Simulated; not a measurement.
# Sb3S2: a trial structure relaxed

Where does Sb3S2 go from the start given, anti-tetradymite type (R-3m, No. 166)?

Method: DFT PBE, scalar-relativistic, plane waves, PAW.

**1. The structure to begin with**

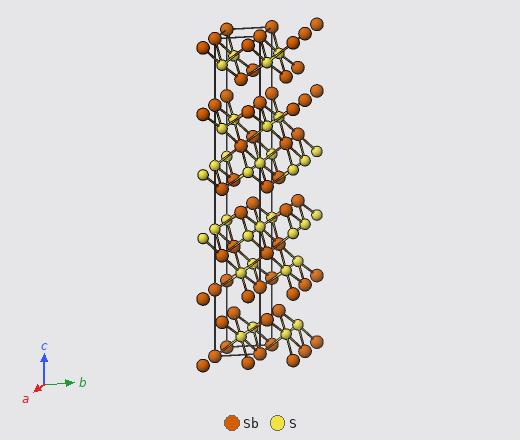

Start, viewed slightly off an axis; antimony orange, sulfur yellow. 2×2×1 cells are drawn. Atoms on the faces are drawn again on the opposite ones. The cell drawn here is the conventional one.

As a file:

```
CELL_PARAMETERS angstrom
1.99486 1.15173 9.24718
-1.99486 1.15173 9.24718
0.00000 -2.30346 9.24718
ATOMIC_POSITIONS crystal
Sb 0.00000 0.00000 0.00000
Sb 0.20950 0.20950 0.20950
Sb 0.79050 0.79050 0.79050
S 0.40000 0.40000 0.40000
S 0.60000 0.60000 0.60000
```

**2. Quick check of gap, pressure and forces**

input.yaml reads:

```yaml
crystal:
  lattice:
    - [1.9948577207, 1.151731642, 9.2471774383]
    - [-1.9948577207, 1.151731642, 9.2471774383]
    - [0.0, -2.3034632841, 9.2471774383]
  atoms:
    - { symbol: Sb, position: [0.0, 0.0, 0.0] }
    - { symbol: Sb, position: [0.2095, 0.2095, 0.2095] }
    - { symbol: Sb, position: [0.7905, 0.7905, 0.7905] }
    - { symbol: S, position: [0.4, 0.4, 0.4] }
    - { symbol: S, position: [0.6, 0.6, 0.6] }
basis:
  ecutwfc: 420
kpoints:
  mp_grid: { grid: [6, 6, 6] }
hamiltonian:
  xc: pbe
scf:
  occupations: { method: gaussian, width: 0.1 }
  lower_state_search: "off"
output:
  forces: true
  stress: true
  eigenvalues: true
```

Run with:

```
$ dft run input.yaml --threads 1 --pin off --max-ram 2560MiB --backend cpu --events-out ev --progress --plain --runs-dir out
```

The program printed, cut to the lines that bear on the results:

```text
[...]
SCF converged after 7 iterations
Free energy (F): -21256.743686 eV
[...]
E sigma→0 (E₀):  -21256.736487 eV
Entropy (-TS):   -0.014400 eV (-2.880 meV/atom)
Fermi energy:    9.354356 eV
[...]
--- Forces (eV/Å), atoms counted from 1 ---
  atom   1  Sb     0.00000000     0.00000000     0.00000000
  atom   2  Sb     0.00000000     0.00000000    -1.49723760
  atom   3  Sb    -0.00000000    -0.00000000     1.49723760
  atom   4  S      0.00000000     0.00000000    -1.03439092
  atom   5  S     -0.00000000    -0.00000000     1.03439092
[...]
--- Stress (GPa, compression-positive) ---
       -0.253466       0.000000      -0.000000
        0.000000      -0.253466      -0.000000
       -0.000000      -0.000000       0.610592
  P = ⅓ Tr σ = 0.0346 GPa (0.346 kbar)
--- Band table (eV; the first three rows and the last of 32) ---
[...]
```

It took 6.6 s on 1 thread of Arm Neoverse V2, shared host; peak memory 0.4 GiB.

From the probe: pressure 0.0 GPa, largest force 1.50 eV/Å, gap on this mesh none (metal). Stress or forces are large, so a loose relaxation on a coarse mesh comes first.

**3. A loose first relaxation**

input.yaml, as its differences from that of step 2:

```diff
@@ -24 +24,6 @@
   eigenvalues: true
+relax:
+  adjacent_minimum: "off"
+  f_tol: 0.04
+  max_steps: 70
+  cell: { stress_tol: 0.4 }
```

Run with:

```
$ dft run input.yaml --threads 1 --pin off --max-ram 2560MiB --backend cpu --events-out ev --progress --plain --runs-dir out
```

The program printed:

```text
Warning: RAYON_NUM_THREADS=1 ignored (pool sized by the plan → 1); use --threads N
basis.fft_grid_basis auto: the FFT boxes are laid along the combinations [[1, 0, -1], [0, 1, -1], [0, 0, 1]] of the cell's own vectors, 3.990, 3.990 and 9.530 Å long. The dense box has 27×27×64 points. Along the cell's own vectors, as sized, it would have 64×64×64, 5.62 times as many. Of the 12 symmetry operations that the crystal satisfies within crystal.symmetry.tolerance (time reversal apart; of a slab, those that keep its plane) the dense box along the cell's own vectors carries 12, and the one as laid loses 8 of those. basis.fft_grid_basis: typed keeps the cell's own vectors: state it where this run's energies or levels are differenced outside the engine with another run's, or held beside a run that keeps those vectors.
Engine: dft, aarch64-unknown-linux-gnu
Pseudopotentials: kind: paw
Pseudopotential: Sb, paw, valence charge 15, recommended cutoff 420 eV (normal), Sb.paw
Pseudopotential: S, paw, valence charge 6, recommended cutoff 420 eV (normal), S.paw
Functional definition: PBE
  parameter kappa = 0.804
  parameter beta = 0.06672455060314922
  exchange = pbe_x(kappa = kappa, mu = beta*pi^2/3)
  correlation = pbe_c(beta = beta)
Crystal: 5 atoms, lattice volume = 127.475 Å³
Basis set: ecut = 420 eV, 2509 PW (Γ), FFT grids on a1−a3, a2−a3, a3, exchange–correlation on 54×54×128 points (8 copies of the dense FFT grid, shifted against one another)
Bands: 35, of which v1, the nominal top of the filled ones, is band 29 counted from 1 (28 counted from 0)
Symmetry: 12 space group operations
Space group: R-3m (ITA 166), of the structure as read, at distance tolerance 5.0e-5 Å
k-points: 32 of 216
Non-local potential: Sb, projectors of the file, l = 0: 2, l = 1: 2, l = 2: 2, l = 3: 2
Non-local potential: S, projectors of the file, l = 0: 2, l = 1: 2, l = 2: 2
PAW form: soft (Blöchl's): semilocal exchange-correlation on the pseudo side does not see the compensation charge
PAW one-centre angular grid: Sb, 590 points (default); XC on 64 Gauss nodes
PAW one-centre angular grid: S, 110 points (default); XC on 64 Gauss nodes
Initial density: superposition of atomic densities (neutral atoms: chi_scale 0, normalization atom), corrected by the library's trained network
Initial wavefunctions: pseudopotential atomic-orbital guess
Functional: x = pbe(κ = 0.804, μ = 0.2195149727645171), c = pbe(β = 0.06672455060314922)
SCF iter   1: F=—  HF=-21256.746507 eV  |F-HF|=—  |Δ(HF+E_count)|=         —  Δρ=1.56e-3  dr2=6.35e-3  ethr=1.77e-3  ⟨swp⟩=7.5  Hψ=4872  notcnv=0
preconditioner: auto → Kerker (q_TF=auto, 2.386 Å⁻¹)  [metal: Δε(μ)=0.020 eV  Ē_g=8.108 eV  σ=0.100 eV  W_gap=0.11  n_scr=30 (ndim 8)  ℏωp=17.1 eV  f_vac=0.000  D(μ)=2.88/eV (n_scr^D=16)]
SCF iter   2: F=—  HF=-21256.743568 eV  |F-HF|=—  |Δ(HF+E_count)|=   2.94e-3  Δρ=8.48e-4  dr2=1.99e-3  ethr=1.11e-5  ⟨swp⟩=3.0  Hψ=2402  notcnv=0
SCF iter   3: F=—  HF=-21256.743659 eV  |F-HF|=—  |Δ(HF+E_count)|=   9.10e-5  Δρ=2.97e-4  dr2=1.94e-4  ethr=3.49e-6  ⟨swp⟩=2.0  Hψ=1347  notcnv=0
SCF iter   4: F=—  HF=-21256.743647 eV  |F-HF|=—  |Δ(HF+E_count)|=   1.23e-5  Δρ=1.36e-4  dr2=5.20e-5  ethr=3.41e-7  ⟨swp⟩=2.6  Hψ=2003  notcnv=0
SCF iter   5: F=—  HF=-21256.743685 eV  |F-HF|=—  |Δ(HF+E_count)|=   3.89e-5  Δρ=3.90e-5  dr2=5.42e-6  ethr=9.11e-8  ⟨swp⟩=2.1  Hψ=1438  notcnv=0
SCF iter   6: F=—  HF=-21256.743686 eV  |F-HF|=—  |Δ(HF+E_count)|=   1.10e-6  Δρ=1.45e-5  dr2=8.21e-7  ethr=9.50e-9  ⟨swp⟩=2.0  Hψ=1428  notcnv=0
SCF iter   7: F=-21256.743686 eV  HF=-21256.743687 eV  |F-HF|=2.30e-8  |Δ(HF+E_count)|=   1.00e-8  Δρ=4.41e-6  dr2=3.56e-8  ethr=1.75e-10  ⟨swp⟩=7.1  Hψ=5354  notcnv=0
SCF 1 converged in 7 iterations: F = -21256.743686 eV  dr2 = 3.56e-8
relax step   1: F+E_penalty+E_count = -21256.74368648 eV  Δ(F+E_penalty+E_count) = +0.000e0 eV  max|allowed force component| = 1.497e0 eV/Å  Δτ_max = 0.0000 Å  P = +0.035 GPa  Ω = 127.475 Å³  (7 SCF iters, dr2 threshold 1.00e-7 eV, accepted)
Crystal: 5 atoms, lattice volume = 124.928 Å³
Basis set: ecut = 420 eV, 2491 PW (Γ), FFT grids on a1−a3, a2−a3, a3, exchange–correlation on 54×54×128 points (8 copies of the dense FFT grid, shifted against one another)
Initial density: handed on by an earlier stage of this run
Initial wavefunctions: those handed on with the density
iter 1 solved again at ethr=1.08e-3 eV; its pass at ethr=3.10e-3 eV (dr2=6.14e-1 eV) is discarded
SCF iter   1: F=—  HF=-21257.518829 eV  |F-HF|=—  |Δ(HF+E_count)|=         —  Δρ=8.91e-3  dr2=6.17e-1  ethr=1.08e-3  ⟨swp⟩=1.0  Hψ=6432  notcnv=0
preconditioner: auto → Kerker (q_TF=auto, 2.394 Å⁻¹)  [metal: Δε(μ)=0.094 eV  Ē_g=8.297 eV  σ=0.100 eV  W_gap=0.42  n_scr=30 (ndim 8)  ℏωp=17.3 eV  f_vac=0.000  D(μ)=2.41/eV (n_scr^D=10)]
SCF iter   2: F=—  HF=-21257.475605 eV  |F-HF|=—  |Δ(HF+E_count)|=   4.32e-2  Δρ=5.27e-3  dr2=2.67e-1  ethr=1.08e-3  ⟨swp⟩=1.0  Hψ=1120  notcnv=0
SCF iter   3: F=—  HF=-21257.446131 eV  |F-HF|=—  |Δ(HF+E_count)|=   2.95e-2  Δρ=9.96e-4  dr2=7.70e-3  ethr=4.69e-4  ⟨swp⟩=2.0  Hψ=1321  notcnv=0
SCF iter   4: F=—  HF=-21257.445776 eV  |F-HF|=—  |Δ(HF+E_count)|=   3.55e-4  Δρ=5.55e-4  dr2=9.89e-4  ethr=1.35e-5  ⟨swp⟩=1.8  Hψ=1225  notcnv=0
SCF iter   5: F=—  HF=-21257.445790 eV  |F-HF|=—  |Δ(HF+E_count)|=   1.43e-5  Δρ=1.33e-4  dr2=7.88e-5  ethr=1.74e-6  ⟨swp⟩=2.1  Hψ=1430  notcnv=0
SCF iter   6: F=—  HF=-21257.445811 eV  |F-HF|=—  |Δ(HF+E_count)|=   2.07e-5  Δρ=4.30e-5  dr2=3.26e-6  ethr=1.38e-7  ⟨swp⟩=2.0  Hψ=1420  notcnv=0
SCF iter   7: F=—  HF=-21257.445813 eV  |F-HF|=—  |Δ(HF+E_count)|=   1.93e-6  Δρ=1.75e-5  dr2=5.17e-7  ethr=8.77e-10  ⟨swp⟩=7.4  Hψ=5301  notcnv=0
SCF iter   8: F=-21257.445813 eV  HF=-21257.445813 eV  |F-HF|=2.84e-9  |Δ(HF+E_count)|=   2.51e-7  Δρ=4.70e-6  dr2=4.23e-8  ethr=8.77e-10  ⟨swp⟩=5.4  Hψ=4000  notcnv=0
SCF 2 converged in 8 iterations: F = -21257.445813 eV  dr2 = 4.23e-8
relax step   2: F+E_penalty+E_count = -21257.44581286 eV  Δ(F+E_penalty+E_count) = -7.021e-1 eV  max|allowed force component| = 1.116e0 eV/Å  Δτ_max = 0.1947 Å  P = +0.125 GPa  Ω = 124.928 Å³  energy of the carried Pulay correction = +4.223e-4 eV  (8 SCF iters, dr2 threshold 5.00e-7 eV, accepted)
Crystal: 5 atoms, lattice volume = 124.282 Å³
Basis set: ecut = 420 eV, 2479 PW (Γ), FFT grids on a1−a3, a2−a3, a3, exchange–correlation on 54×54×128 points (8 copies of the dense FFT grid, shifted against one another)
iter 1 solved again at ethr=3.27e-4 eV; its pass at ethr=3.10e-3 eV (dr2=1.87e-1 eV) is discarded
SCF iter   1: F=—  HF=-21257.844330 eV  |F-HF|=—  |Δ(HF+E_count)|=         —  Δρ=7.32e-3  dr2=1.78e-1  ethr=3.27e-4  ⟨swp⟩=1.0  Hψ=5643  notcnv=0
preconditioner: auto → Kerker (q_TF=auto, 2.396 Å⁻¹)  [metal: Δε(μ)=0.025 eV  Ē_g=8.545 eV  σ=0.100 eV  W_gap=0.14  n_scr=30 (ndim 8)  ℏωp=17.3 eV  f_vac=0.001  D(μ)=2.36/eV (n_scr^D=10)]
SCF iter   2: F=—  HF=-21257.832492 eV  |F-HF|=—  |Δ(HF+E_count)|=   1.18e-2  Δρ=4.39e-3  dr2=7.74e-2  ethr=3.12e-4  ⟨swp⟩=1.0  Hψ=1120  notcnv=0
SCF iter   3: F=—  HF=-21257.825140 eV  |F-HF|=—  |Δ(HF+E_count)|=   7.35e-3  Δρ=6.53e-4  dr2=3.22e-3  ethr=1.36e-4  ⟨swp⟩=1.4  Hψ=1149  notcnv=0
SCF iter   4: F=—  HF=-21257.825061 eV  |F-HF|=—  |Δ(HF+E_count)|=   7.95e-5  Δρ=3.45e-4  dr2=4.22e-4  ethr=5.65e-6  ⟨swp⟩=1.9  Hψ=1280  notcnv=0
SCF iter   5: F=—  HF=-21257.825160 eV  |F-HF|=—  |Δ(HF+E_count)|=   9.93e-5  Δρ=9.57e-5  dr2=4.57e-5  ethr=7.40e-7  ⟨swp⟩=2.1  Hψ=1265  notcnv=0
SCF iter   6: F=—  HF=-21257.825161 eV  |F-HF|=—  |Δ(HF+E_count)|=   5.39e-7  Δρ=3.23e-5  dr2=3.04e-6  ethr=8.01e-8  ⟨swp⟩=2.0  Hψ=1409  notcnv=0
SCF iter   7: F=-21257.825161 eV  HF=-21257.825162 eV  |F-HF|=1.14e-7  |Δ(HF+E_count)|=   7.20e-7  Δρ=1.28e-5  dr2=4.83e-7  ethr=8.77e-10  ⟨swp⟩=7.1  Hψ=5109  notcnv=0
SCF 3 converged in 7 iterations: F = -21257.825161 eV  dr2 = 4.83e-7
relax step   3: F+E_penalty+E_count = -21257.82516139 eV  Δ(F+E_penalty+E_count) = -3.793e-1 eV  max|allowed force component| = 3.149e-1 eV/Å  Δτ_max = 0.1951 Å  P = +3.029 GPa  Ω = 124.282 Å³  energy of the carried Pulay correction = +5.307e-4 eV  (7 SCF iters, dr2 threshold 5.00e-7 eV, accepted)
[... 13 lines left out ...]
relax step   4: F+E_penalty+E_count = -21257.81508933 eV  Δ(F+E_penalty+E_count) = +1.007e-2 eV  max|allowed force component| = 6.674e-1 eV/Å  Δτ_max = 0.1236 Å  P = -2.287 GPa  Ω = 137.340 Å³  energy of the carried Pulay correction = -1.559e-3 eV  (8 SCF iters, dr2 threshold 5.00e-7 eV, rejected (line search))
[... 13 lines left out ...]
relax step   5: F+E_penalty+E_count = -21257.89133736 eV  Δ(F+E_penalty+E_count) = -6.618e-2 eV  max|allowed force component| = 6.673e-2 eV/Å  Δτ_max = 0.0408 Å  P = +0.230 GPa  Ω = 130.443 Å³  energy of the carried Pulay correction = -4.818e-4 eV  (8 SCF iters, accepted)
[... 10 lines left out ...]
relax step   6: F+E_penalty+E_count = -21257.89296745 eV  Δ(F+E_penalty+E_count) = -1.630e-3 eV  max|allowed force component| = 1.932e-2 eV/Å  Δτ_max = 0.0197 Å  P = +0.079 GPa  Ω = 131.086 Å³  energy of the carried Pulay correction = -5.846e-4 eV  (5 SCF iters, dr2 threshold 2.78e-7 eV, accepted)
Basis set: ecut = 420 eV, 2569 PW (Γ), FFT grids on a1−a3, a2−a3, a3, exchange–correlation on 54×54×144 points (8 copies of the dense FFT grid, shifted against one another)
Initial wavefunctions: pseudopotential atomic-orbital guess (no wavefunctions were taken with the density)
iter 1 solved again at ethr=2.49e-7 eV; its pass at ethr=3.10e-3 eV (dr2=1.42e-4 eV) is discarded
SCF iter   1: F=—  HF=-21257.893539 eV  |F-HF|=—  |Δ(HF+E_count)|=         —  Δρ=2.38e-5  dr2=2.58e-7  ethr=2.49e-7  ⟨swp⟩=3.0  Hψ=7871  notcnv=0
preconditioner: auto → Kerker (q_TF=auto, 2.375 Å⁻¹)  [metal: Δε(μ)=0.063 eV  Ē_g=8.304 eV  σ=0.100 eV  W_gap=0.34  n_scr=30 (ndim 8)  ℏωp=16.9 eV  f_vac=0.002  D(μ)=2.49/eV (n_scr^D=10)]
SCF iter   2: F=—  HF=-21257.893531 eV  |F-HF|=—  |Δ(HF+E_count)|=   8.14e-6  Δρ=1.23e-5  dr2=1.27e-7  ethr=4.52e-10  ⟨swp⟩=2.3  Hψ=2046  notcnv=0
SCF iter   3: F=—  HF=-21257.893531 eV  |F-HF|=—  |Δ(HF+E_count)|=   1.41e-7  Δρ=2.03e-6  dr2=3.33e-8  ethr=2.23e-10  ⟨swp⟩=2.3  Hψ=1463  notcnv=0
SCF iter   4: F=—  HF=-21257.893531 eV  |F-HF|=—  |Δ(HF+E_count)|=   1.79e-9  Δρ=1.43e-6  dr2=6.86e-9  ethr=5.83e-11  ⟨swp⟩=1.7  Hψ=1356  notcnv=0
SCF iter   5: F=-21257.893531 eV  HF=-21257.893531 eV  |F-HF|=1.09e-11  |Δ(HF+E_count)|=  8.29e-10  Δρ=2.65e-7  dr2=1.31e-10  ethr=5.61e-12  ⟨swp⟩=5.7  Hψ=4077  notcnv=0
SCF 7 converged in 5 iterations: F = -21257.893531 eV  dr2 = 1.31e-10
relax step   7: F+E_penalty+E_count = -21257.89353093 eV  Δ(F+E_penalty+E_count) = -5.635e-4 eV  max|allowed force component| = 1.932e-2 eV/Å  Δτ_max = 0.0000 Å  P = +0.076 GPa  Ω = 131.086 Å³  stress off target by 7.83e-2 GPa  SCF on the basis re-selected at this cell (its energy is not comparable with the rows above)  (5 SCF iters)
basis re-selected at this cell: Δ(F+E_penalty+E_count) = -5.635e-4 eV, ΔP = -0.002 GPa vs the last step (what re-selecting the basis moved, of the pressure what is left beyond the Pulay correction that the steps carried, after the strain that the cell walked since its last selection, with what the two solves' SCF thresholds leave and, on support functions, any second-order correction that the steps lacked; it is no measure of the basis error at this ecutwfc). The dense FFT grid was sized anew with the basis: this SCF ran on 27×27×72 points, the steps before it on 27×27×64, so part of this shift can come from that change (see relax.cell in the input reference). This SCF's stress stands 7.83e-2 GPa from its target on what of the cell is left free (relax.cell.stress_tol is 4.00e-1 GPa) and its largest allowed force component is 1.93e-2 eV/Å (relax.f_tol is 4.00e-2 eV/Å): within both
SCF converged after 5 iterations
Free energy (F): -21257.893531 eV
Harris-Foulkes:  -21257.893531 eV  (|F-HF|=1.09e-11)
Internal energy: -21257.881101 eV  (E = F + TS)
E sigma→0 (E₀):  -21257.887316 eV
Entropy (-TS):   -0.012430 eV (-2.486 meV/atom)
Fermi energy:    8.275318 eV
--- Per-component energies (eV) ---
  E_band       = -538.548209
  E_kinetic    = 829.296470
  E_local      = -5300.636746  (includes V_loc(G=0)·N_el)
  E_nonlocal   = 1142.279242
  E_hartree    = 2369.952790
  E_xc         = -607.998596
  E_vxc        = -461.357361  (∫ρ·V_xc dr)
  E_paw        = -14923.725321  (= ΣΔE_a)
  E_vpaw       = -1488.035301  (= ΣTr[D̂ρ^β])
  E_aug_tail   = -0.000001  (compensation charges beyond the density's cutoff)
  E_ewald      = -4767.048940
  E_smearing   = -0.012430  (= −TS)
  E_closure    = -0.000000  (closes the sum)
  Σ components = -21257.893531   (vs F -21257.893531, Δ=0.00e0)
--- Forces (eV/Å), atoms counted from 1 ---
  atom   1  Sb     0.00000000     0.00000000    -0.00000000
  atom   2  Sb    -0.00000000     0.00000000    -0.01901063
  atom   3  Sb     0.00000000    -0.00000000     0.01901063
  atom   4  S     -0.00000000    -0.00000000     0.01932286
  atom   5  S      0.00000000     0.00000000    -0.01932286
  max |Σ_I F_I| component: 7.52e-18 eV/Å
--- Stress (GPa, compression-positive) ---
        0.078269       0.000000       0.000000
        0.000000       0.078269       0.000000
        0.000000       0.000000       0.071677
  P = ⅓ Tr σ = 0.0761 GPa (0.761 kbar)
--- Band table (eV; the first three rows and the last of 32) ---
  k-point 0: bands = ["-21.0928", "-21.0812", "-21.0812", "-21.0760", "-21.0760", "-20.5041", "-20.5041", "-20.4371", "-20.4148", "-20.4148", "-20.3359", "-20.3177", "-20.3177", "-20.2554", "-20.2554", "-5.5786", "-4.1900", "-3.2049", "0.8984", "1.6069", "6.0541", "6.0541", "6.3999", "6.4725", "6.4725", "6.9485", "8.4329", "8.4329", "8.9800", "9.6348", "9.9545", "9.9545", "11.0491", "11.5449", "11.5449"]
  k-point 1: bands = ["-21.0916", "-21.0819", "-21.0809", "-21.0769", "-21.0741", "-20.5024", "-20.4905", "-20.4324", "-20.4133", "-20.4068", "-20.3389", "-20.3225", "-20.3188", "-20.2718", "-20.2560", "-5.3411", "-4.0759", "-2.8910", "0.5839", "1.6236", "4.7411", "5.5067", "5.5370", "5.8970", "6.5510", "7.5139", "7.8619", "7.9365", "8.1185", "10.2179", "10.5792", "10.7773", "11.4482", "11.5264", "12.1661"]
  k-point 2: bands = ["-21.0898", "-21.0839", "-21.0810", "-21.0775", "-21.0696", "-20.4991", "-20.4545", "-20.4299", "-20.3983", "-20.3859", "-20.3514", "-20.3369", "-20.3212", "-20.3118", "-20.2570", "-4.7066", "-3.8613", "-2.0271", "-0.2982", "1.2036", "3.4789", "4.7518", "4.8957", "4.9959", "6.1782", "6.4972", "7.1232", "7.4688", "8.5529", "9.8455", "10.7818", "11.1245", "11.4390", "12.3904", "12.8386"]
  k-point 31: bands = ["-21.0928", "-21.0812", "-21.0812", "-21.0760", "-21.0760", "-20.5041", "-20.5041", "-20.4371", "-20.4148", "-20.4148", "-20.3359", "-20.3177", "-20.3177", "-20.2554", "-20.2554", "-5.5406", "-4.3923", "-2.9040", "0.1841", "2.4267", "5.6479", "6.0543", "6.0543", "6.4805", "6.4805", "7.7289", "8.3301", "8.3354", "8.3354", "10.3149", "10.4089", "10.4089", "10.8869", "11.0550", "11.0550"]
--- Relaxed structure (6 steps of the walk, 5 accepted, 1 SCFs on fresh bases) ---
  F+E_penalty+E_count = -21257.89353093 eV   max|allowed force component| = 1.932e-2 eV/Å   (the final SCF, on the basis selected at the relaxed cell)
  cell:  # Å, volume = 131.0862 Å³
    - [2.017380072191433, 1.1647349277207526, 9.298030520247012]
    - [-2.017380072191433, 1.1647349277207526, 9.298030520247012]
    - [1.5966690629815865e-32, -2.3294698554917797, 9.298030520240713]
  atoms:
    - { symbol: Sb, position: [4.2521514323374246e-19, 4.2521514323373837e-19, 4.2521514321629137e-19] }
    - { symbol: Sb, position: [0.19730244220974502, 0.19730244220974502, 0.19730244220974494] }
    - { symbol: Sb, position: [0.802697557790255, 0.802697557790255, 0.8026975577902549] }
    - { symbol: S, position: [0.38795830847552426, 0.38795830847552426, 0.38795830847552415] }
    - { symbol: S, position: [0.612041691524476, 0.612041691524476, 0.6120416915244757] }
```

Run time: 49 s. Hardware: 1 thread of Arm Neoverse V2, shared host; peak memory 0.43 GiB.

Step by step:

```csv
step,energy from step 1 (eV/cell),largest force component (eV/Å),pressure (GPa),volume (Å³)
1,0.0000,1.4972,0.03,127.47
2,-0.7021,1.1156,0.13,124.93
3,-1.0815,0.3149,3.03,124.28
4,-1.0714,0.6674,-2.29,137.34
5,-1.1477,0.0667,0.23,130.44
6,-1.1493,0.0193,0.08,131.09
7,-1.1498,0.0193,0.08,131.09
```

Step 1 is the start. Step 7 repeats the geometry before it on a plane-wave basis chosen anew for that cell, so its energy need not be comparable with the rows above. Step 4 was tried and not accepted.

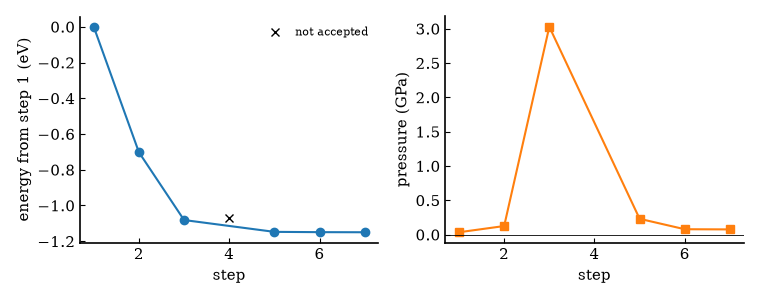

Energy and pressure along the relaxation.

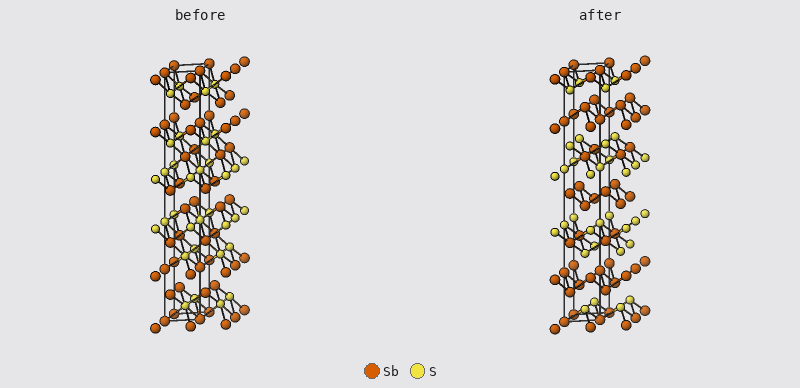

Before and after, at one scale.

Lengths and angles in the start's conventional setting:

|  | before | after | change |
| --- | --- | --- | --- |
| a (Å) | 3.990 | 4.035 | +1.1 % |
| b (Å) | 3.990 | 4.035 | +1.1 % |
| c (Å) | 27.742 | 27.894 | +0.5 % |
| volume (Å³/atom) | 25.49 | 26.22 | +2.8 % |
| shortest distance (Å) | 2.797 | 2.784 | -0.5 % |
| space group (0.01 Å) | R-3m | R-3m | same |

Forces and stress were held to the start's 12 operations: a distortion of lower symmetry was not tested.

(Continued in part 2 of 2.)
